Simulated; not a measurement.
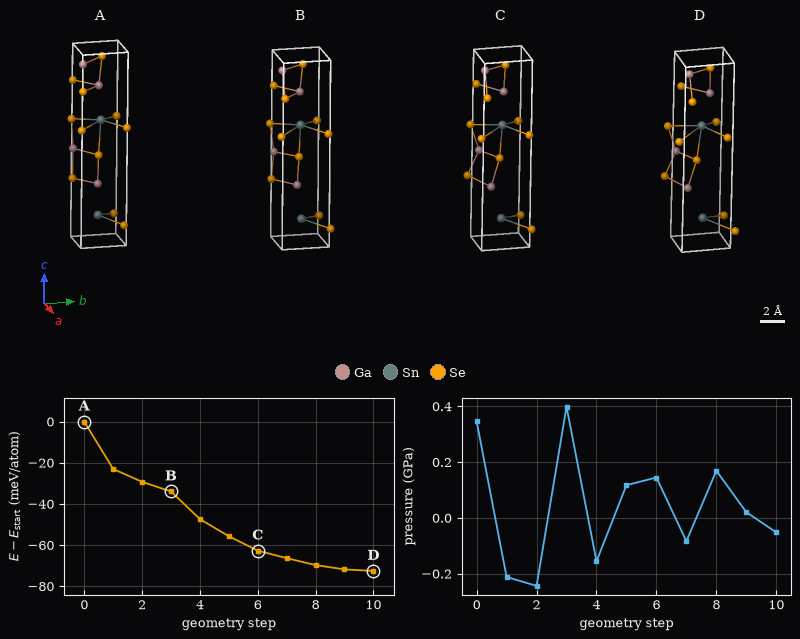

Frames of a relaxation of crystalline Ga2SnSe3 (a generated structure, set up in P1) (coarse preliminary run), marked on the history of the run. Style: ball-and-stick. Shown: the cell of the calculation, slightly off an axis.

Computed with an electronic-structure code, DFT PBE, scalar-relativistic, plane waves, PAW.

The input:
```yaml
crystal:
  lattice:
    - [4.0217002569, -0.0113535524, 0.0905257185]
    - [-0.0113535524, 4.0277651316, 0.0069634184]
    - [0.3879787642, 0.0298440985, 17.6022742169]
  atoms:
    - { symbol: Ga, position: [0.0199435744, 0.0274251679, 0.4572078892] }
    - { symbol: Ga, position: [-0.0330272047, 0.0110070681, 0.9498849211] }
    - { symbol: Ga, position: [0.5131634188, 0.4693625338, 0.297973811] }
    - { symbol: Ga, position: [0.4790121927, 0.4800078378, 0.8045842547] }
    - { symbol: Sn, position: [0.4602262344, 0.4944007817, 0.1320703939] }
    - { symbol: Sn, position: [0.4920842404, 0.5282724316, 0.625814504] }
    - { symbol: Se, position: [0.0356808284, 0.0173257958, 0.3038082394] }
    - { symbol: Se, position: [-0.0039401685, 0.013306891, 0.81002787] }
    - { symbol: Se, position: [-0.0059375073, -0.0473396026, 0.1047728366] }
    - { symbol: Se, position: [-0.0039621986, -0.0076879924, 0.6091253303] }
    - { symbol: Se, position: [0.5264022998, 0.4794738688, 0.4464871552] }
    - { symbol: Se, position: [0.5203542903, 0.5344452185, 0.9582428044] }
basis:
  ecutwfc: 420
kpoints:
  mp_grid: { grid: [6, 6, 2] }
hamiltonian:
  xc: pbe
scf:
  occupations: { method: gaussian, width: 0.2 }
  lower_state_search: "off"
output:
  forces: true
  stress: true
  eigenvalues: true
relax:
  adjacent_minimum: "off"
  f_tol: 0.025
  max_steps: 60
  cell: { stress_tol: 0.25 }
```

Launched with:
```bash
dft run input.yaml --threads 1 --pin off --max-ram 2560MiB --backend cpu --events-out ev --progress --plain --runs-dir out
```

> What happens along the run?

The run was cut off at its time limit before the relaxation converged, so the last structure is only a point on the way. The energy falls by 72.5 meV per atom in 10 geometry steps. Largest force component: 0.62 eV/Å at the start, 0.074 eV/Å at the end. Pressure: 0.35 GPa at the start and −0.05 GPa at the end. The largest move relative to the cell is that of Ga3, 1.11 Å roughly along [−1 −2 0]. Largest moves by element: Ga 1.11 Å, Se 0.85 Å, Sn 0.36 Å. The drawn cell changes as follows: a 4.023 → 4.301 Å (+6.9 %), b 4.028 → 4.315 Å (+7.1 %), c 17.607 → 16.522 Å (−6.2 %), α 89.8° → 86.9°, β 87.4° → 95.0°, γ 90.3° → 89.7°; the volume changes by +7.0 %. Among the contacts that change: Ga1–Se11 2.972 → 3.684 Å, Ga4–Se8 2.816 → 3.523 Å, Ga2–Se12 2.956 → 3.615 Å, Ga1–Se11 (another image) 3.013 → 3.672 Å. Among the angles between lasting bonds that change: Se7–Ga1–Se10 176.0° → 138.5°, Se8–Ga2–Se9 173.1° → 145.7°, Se11–Ga1–Se11 95.4° → 115.5°. The space group stays P1 (No. 1). Cost: 8.1 min on 1 thread of AMD EPYC 9R45 96-Core Processor (Zen 5) (shared host), peak memory 1.3 GiB. From step 0 to 3: Sn and Se atoms move most (0.34 Å), volume +2.3 %, energy −33.9 meV per atom. From step 3 to 6: Ga3 moves most (0.59 Å), volume +4.4 %, energy −28.7 meV per atom. From step 6 to 10: Ga4 moves most (0.48 Å), volume +0.3 %, energy −9.9 meV per atom.

Limits of the set-up: without a dispersion correction the spacing of layers or molecules that only dispersion holds together is unreliable.
